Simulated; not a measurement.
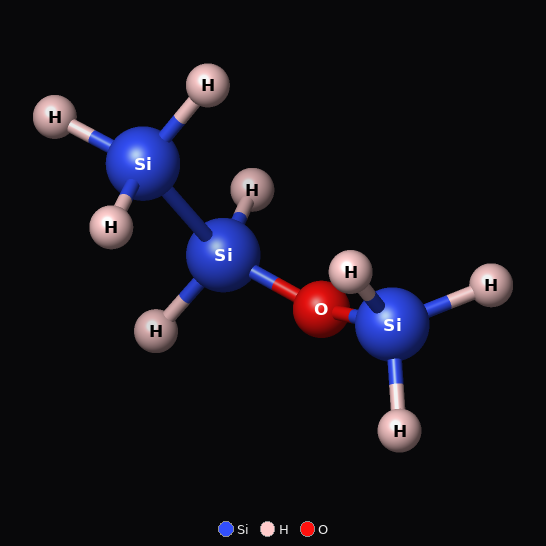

A ball-and-stick model of a molecule.

> Count the atoms of each element.

H8OSi3, 12 atoms: 8 hydrogen, 1 oxygen and 3 silicon.

> Count the bonded pairs by element.

8 Si–H, 2 O–Si, 1 Si–Si. Sticks follow a distance rule.

The parts below concern this one geometry. Atoms keep their numbers from picture to picture. The geometry was computed by an optimisation with PBE0-D4/def2-TZVP.

**Geometry**

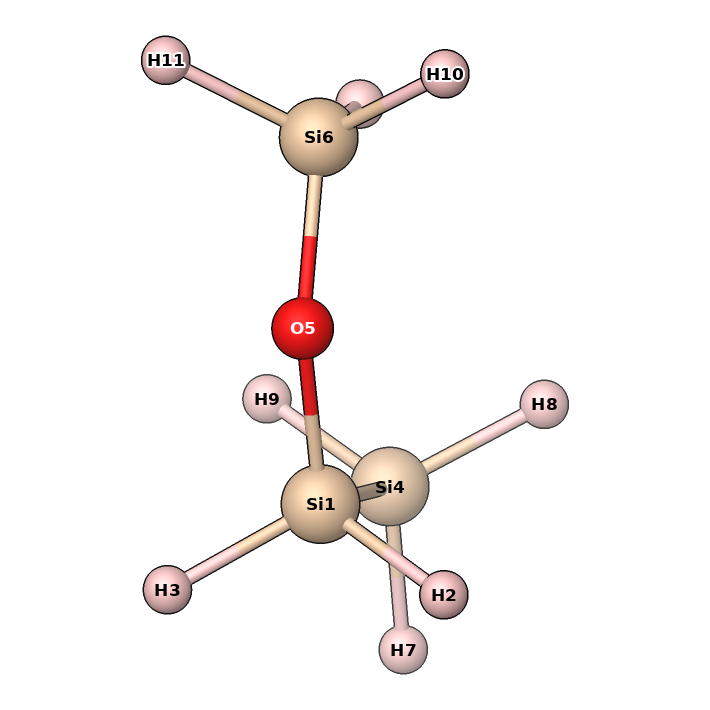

Si4 lies behind Si1. The molecule seen a little off the Si1–Si4 bond, Si1 in front. Depth is shown by fading: the farther an atom, the more it takes the colour of the background.

> What is the torsion angle O5–Si1–Si4–H7? The sign is positive where the front bond must turn clockwise to cover the back bond.

180°, antiperiplanar (anti). The bonds about Si1–Si4 are staggered.

**Vibrations**

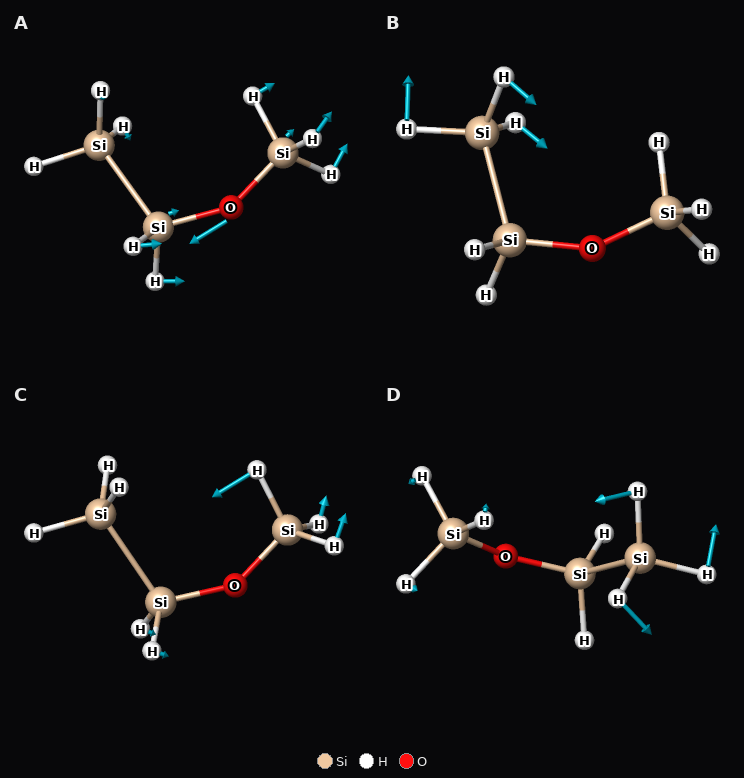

4 normal modes of one molecule or complex, as arrows. Harmonic vibrations computed with RKS PBE0-D4/def2-TZVP at a stationary point of the same level.

> Match the panels to the wavenumbers 119 cm⁻¹, 511 cm⁻¹, 732 cm⁻¹, 1123 cm⁻¹.

A: 1123 cm⁻¹, out-of-phase stretching of 2 O–Si bonds
B: 511 cm⁻¹, H–Si–Si bending
C: 732 cm⁻¹, H–Si–O bending
D: 119 cm⁻¹, a torsion or out-of-plane motion in which bond lengths and bond angles hardly change

**Electronic properties**

Method: RKS BHLYP-D4/def2-TZVPP.

> What is the dispersion correction?

−36.0 kJ/mol.

**Charges**

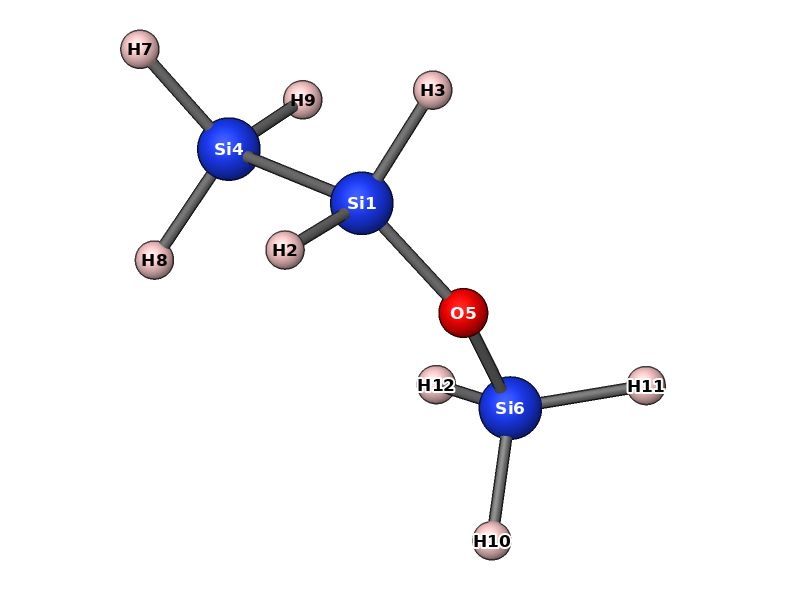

The questions are on Mulliken charges. Properties computed with RKS PBE0-D4/def2-TZVP.

> Which atom carries the highest charge (most positive or least negative)?

Si1, Si6 (0.28 e).

> And the lowest?

O5 (−0.37 e).

List the Mulliken charges.

```json
{"atom": "Si1", "value (e)": "0.28"}
{"atom": "H2", "value (e)": "−0.03"}
{"atom": "H3", "value (e)": "−0.03"}
{"atom": "Si4", "value (e)": "−0.02"}
{"atom": "O5", "value (e)": "−0.37"}
{"atom": "Si6", "value (e)": "0.28"}
{"atom": "H7", "value (e)": "−0.01"}
{"atom": "H8", "value (e)": "−0.01"}
{"atom": "H9", "value (e)": "−0.01"}
{"atom": "H10", "value (e)": "−0.03"}
{"atom": "H11", "value (e)": "−0.03"}
{"atom": "H12", "value (e)": "−0.03"}
```

Mulliken values depend strongly on the basis set and can even reverse the polarity of a bond.

Wall-clock times with 12 atoms in the input: BHLYP-D4/def2-TZVPP, 1.8 s; PBE0-D4/def2-TZVP relaxation, 23 s; PBE0-D4/def2-TZVP vibrational analysis, 92 s. They ran on 8 threads of Arm Neoverse V1. Launch command: `dft run in.yaml --threads 8 --pin off --events-out ev --progress --plain --max-ram 19148MiB`. Each time covers all that its run computed. The hosts were shared, so the times are rough. The program was a development build.
